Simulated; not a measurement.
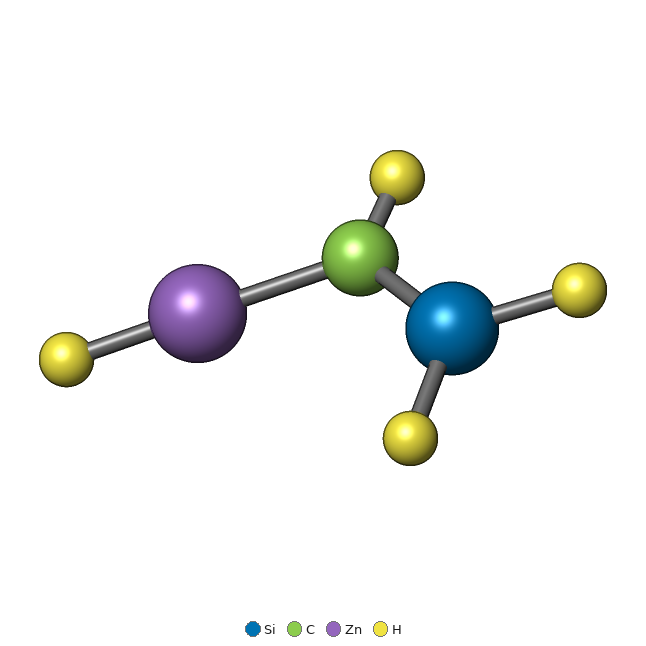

A ball-and-stick model of a molecule. Every bond is drawn as one stick, whatever its order.

Which formula does it have?

CH4SiZn, 7 atoms: 1 carbon, 4 hydrogen, 1 silicon and 1 zinc.

Count the bonded pairs by element.

2 Si–H, 1 C–Si, 1 C–Zn, 1 C–H, 1 Zn–H. Sticks follow a distance rule.

How many sets of symmetry-equivalent atoms are there?

7: 1 Si, 1 C, 1 Zn, 1 H, 1 H, 1 H, 1 H.

The parts below concern this one geometry. Atoms keep their numbers from picture to picture. The geometry was computed by an optimisation with PBE0-D4/def2-TZVP. No frequency run is at hand to confirm it as a minimum.

### Charges

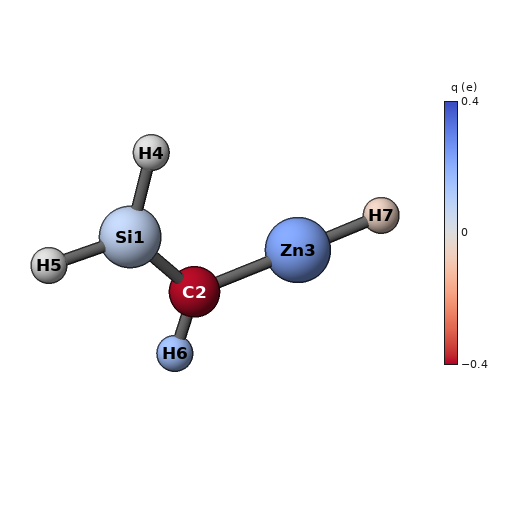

Atoms are coloured by their Mulliken charges. No frequency run is at hand to confirm it as a minimum. Level of theory: RKS PBE0-D4/def2-TZVP.

Give the Mulliken charges atom by atom.

```json
{"atom": "Si1", "value (e)": "0.08"}
{"atom": "C2", "value (e)": "−0.39"}
{"atom": "Zn3", "value (e)": "0.22"}
{"atom": "H4", "value (e)": "0.00"}
{"atom": "H5", "value (e)": "0.00"}
{"atom": "H6", "value (e)": "0.15"}
{"atom": "H7", "value (e)": "−0.05"}
```

### Electronic properties

No frequency run is at hand to confirm it as a minimum. Method: RKS PBE0-D4/def2-TZVPP.

What is the LUMO energy (Kohn–Sham orbital)?

−1.48 eV.

Give the HOMO energy (Kohn–Sham orbital) at this level.

−6.66 eV.

Estimate the dispersion correction.

−11.9 kJ/mol.

### Dipole moment

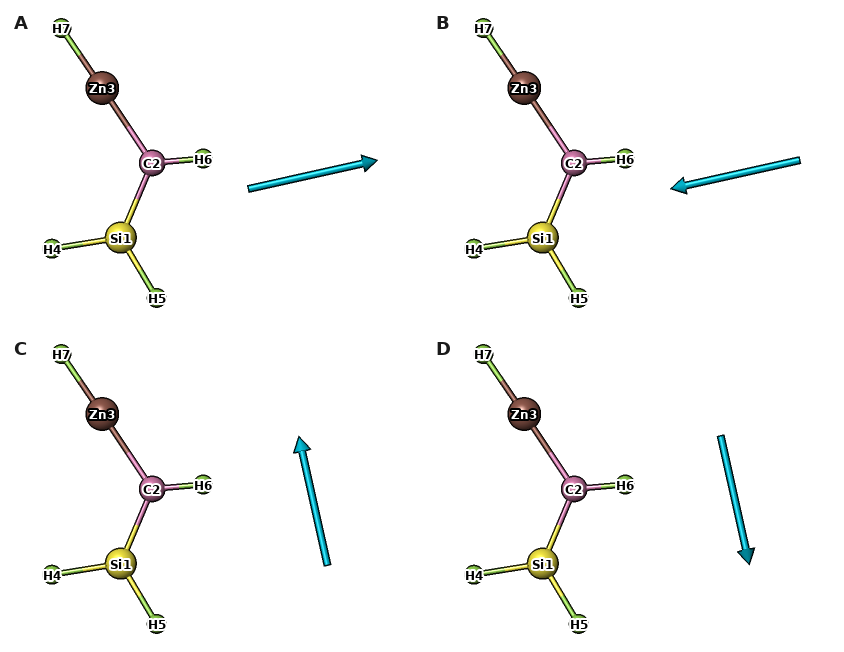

The same molecule four times, each with an arrow. No frequency run is at hand to confirm it as a minimum. Properties computed with RKS PBE0-D4/def2-TZVP.

Which arrow points along the dipole moment, from the negative to the positive end?

D. The dipole moment is 1.12 D; it points from the side of H7 to the side of H5 (the outermost atoms at the two ends).

Mulliken values depend strongly on the basis set and can even reverse the polarity of a bond.

Wall times with 7 atoms in the input: PBE0-D4/def2-TZVPP, 2.4 s; PBE0-D4/def2-TZVP, 20 s. They ran on 2 threads of Intel Xeon Platinum 8488C. Launch command: `dft run in.yaml --threads 2 --pin off --events-out ev --progress --plain --max-ram 4352MiB`. Each time covers all that its run computed. The hosts were shared, so the times are rough. The program was a development build.
